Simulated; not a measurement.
# The atoms of amorphous TaO₂.₂₉

Amorphous TaO₂.₂₉ at 7.69 g/cm³. 79 atoms were held at 3200 K for 0.7 ps with the machine-learned potential MACE-MP-0b2 and cooled to 300 K within 2.7 ps, a quench that leaves the atoms little time to order. After that cell and atoms were relaxed with PBE. The frame is the periodic cell; solids at its faces reach over the edge.

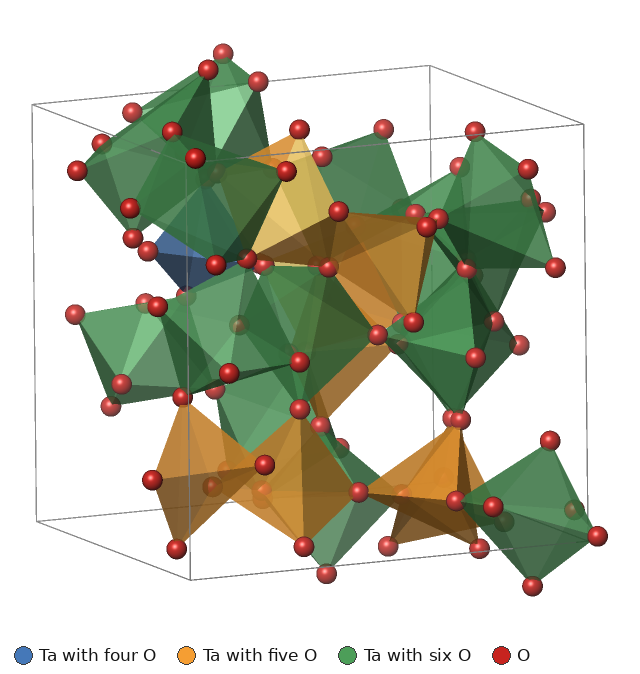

Each solid has a Ta atom inside and that atom's O neighbours at its corners; the colour tells how many there are. 15 of the 24 Ta atoms have six neighbours, 8 five and 1 four. Of the 84 pairs of neighbouring polyhedra, 65 share a corner, 18 an edge and 1 a face.

Unless a measurement is named, the values are calculated.

Run time: 20 min on 4 threads of Arm Neoverse V1, shared host (cell relaxation, PBE, Ta24O55, 79 atoms, k-mesh 1×1×1, cutoff 420 eV).
